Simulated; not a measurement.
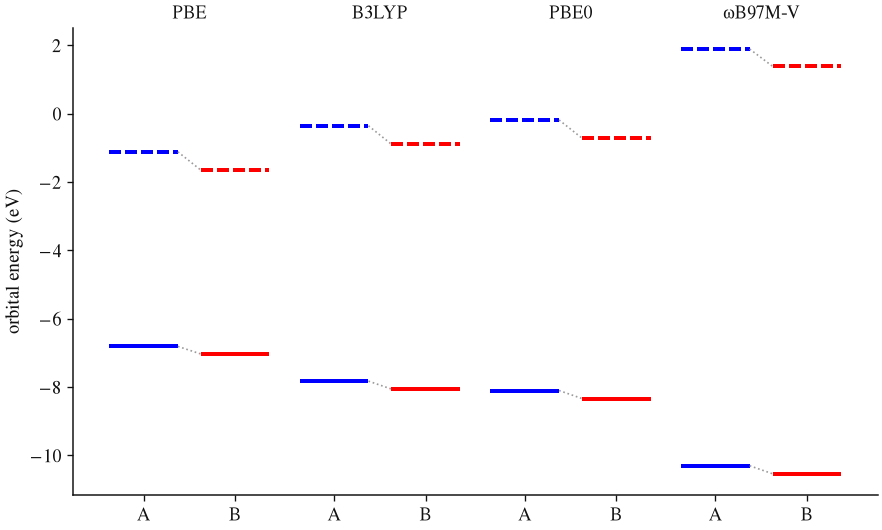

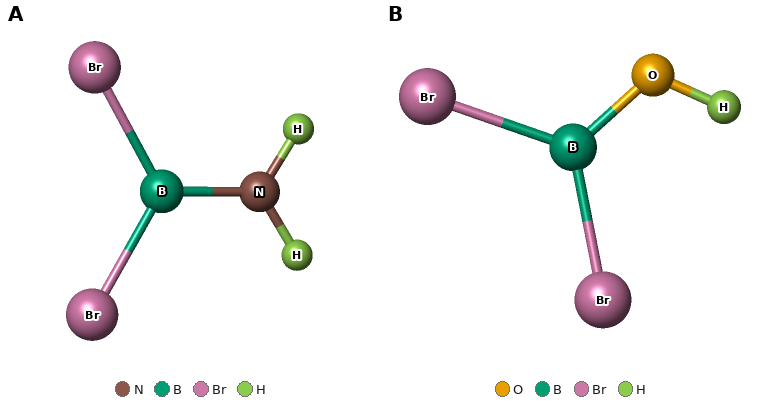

One change: A, BNH₂Br₂ (SMILES NB(Br)Br), becomes B, BHOBr₂ (SMILES OB(Br)Br). NH₂ on B is replaced by OH. HOMO (solid) and LUMO (dashed) computed in def2-TZVPP at PBE0-D4/def2-TZVP geometries, both minima by their frequencies, gas phase. Empty levels above zero depend strongly on the basis.

Question: What does the change do to HOMO and LUMO?

Answer: PBE: the HOMO falls by 0.22 eV, the LUMO falls by 0.53 eV, and the separation goes from 5.69 to 5.38 eV. B3LYP: the HOMO falls by 0.23 eV, the LUMO falls by 0.54 eV, and the separation goes from 7.47 to 7.16 eV. PBE0: the HOMO falls by 0.23 eV, the LUMO falls by 0.53 eV, and the separation goes from 7.92 to 7.62 eV. ωB97M-V: the HOMO falls by 0.23 eV, the LUMO falls by 0.51 eV, and the separation goes from 12.19 to 11.92 eV.

Question: Do the functionals agree on the effect?

Answer: They agree on the direction for both levels; the HOMO shift lies between −0.23 and −0.22 eV and the LUMO shift between −0.54 and −0.51 eV, while the separations themselves differ by up to 6.5 eV between functionals.
